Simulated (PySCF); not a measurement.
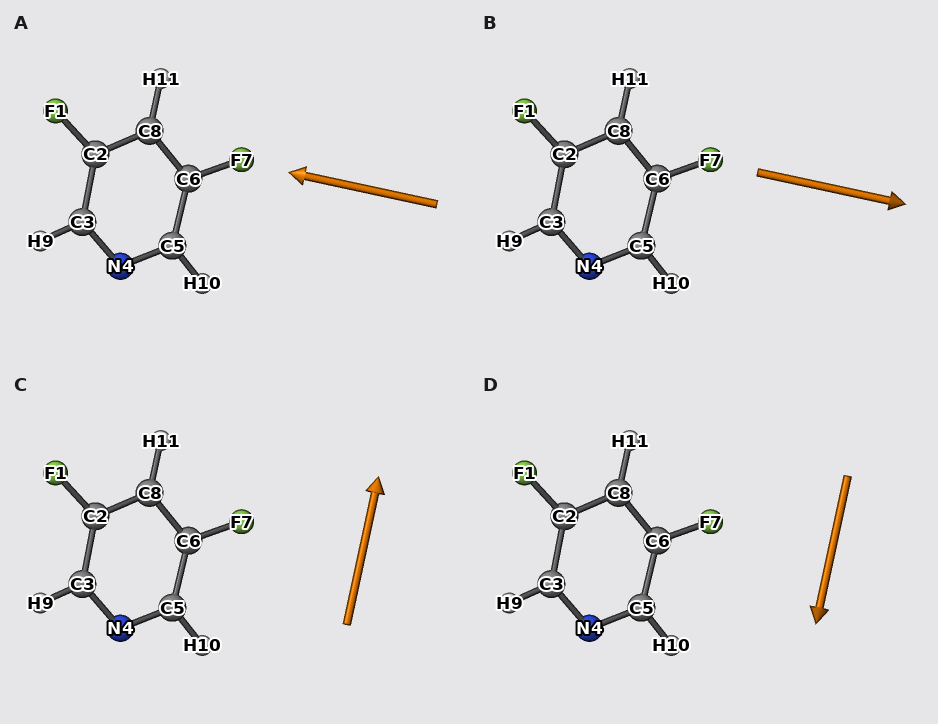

The same molecule four times, each with an arrow. The computed structure is the end point of a GFN2-xTB optimisation. No frequency run is at hand to confirm it as a minimum. Method: CAM-B3LYP/def2-SVPD, gas phase (PySCF 2.14.0).

> Which arrow points along the dipole moment, from the negative to the positive end?

C. The dipole moment is 0.77 D; it points from the side of N4, H9, H10 to the side of H11 (the outermost atoms at the two ends).

Time and hardware: the TDDFT CAM-B3LYP/def2-SVPD run behind this (11 atoms in its input) took 29 s (wall time) on one thread (processor not recorded).
